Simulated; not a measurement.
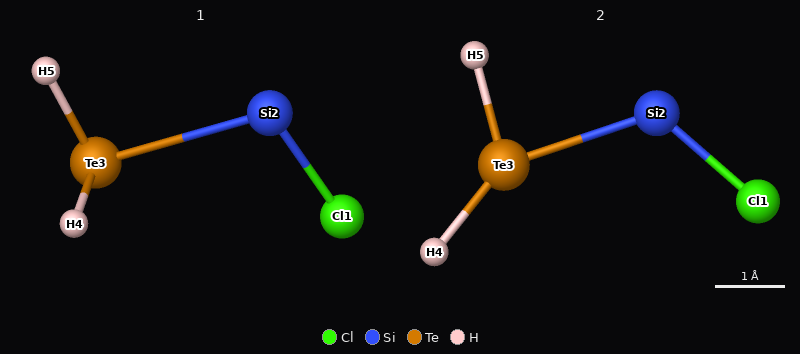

Two geometries of SiH$_{2}$TeCl (charge +1), drawn at one scale. One is the start of a relaxation, the other its converged end. Style: ball-and-stick. Shown face on.

The calculation used an electronic-structure code, RKS PBE-D4/def2-SVP. Set-up: force threshold 0.03 eV/Å; at most 250 steps.

Which geometry has the lower energy?

Structure 1 is the relaxed one. It is one of the separated reactants of a reaction. After 10 geometry steps the energy has fallen by 1.550 eV. The largest force component goes from 2.9 to 0.023 eV/Å. H4 moves most after the best rigid fit: 0.77 Å. Largest moves by element: H 0.77 Å, Te 0.70 Å, Si 0.63 Å, Cl 0.39 Å. Some distances before and after: Si2–Te3 2.373 → 2.890 Å, Cl1–Si2 1.971 → 2.051 Å, Te3–H5 1.664 → 1.685 Å. Among the angles between lasting bonds that change: Si2–Te3–H4 145.9° → 88.5°, H4–Te3–H5 125.1° → 89.9°, Cl1–Si2–Te3 120.4° → 95.8°.

Timing: the run behind this (5 atoms in its input) took 14 s of wall time on 2 threads of Arm Neoverse V1. Launch command: `dft run in.yaml --threads 2 --pin off --events-out ev --progress --plain --max-ram 4352MiB`. The host was shared, and the program was a development build.
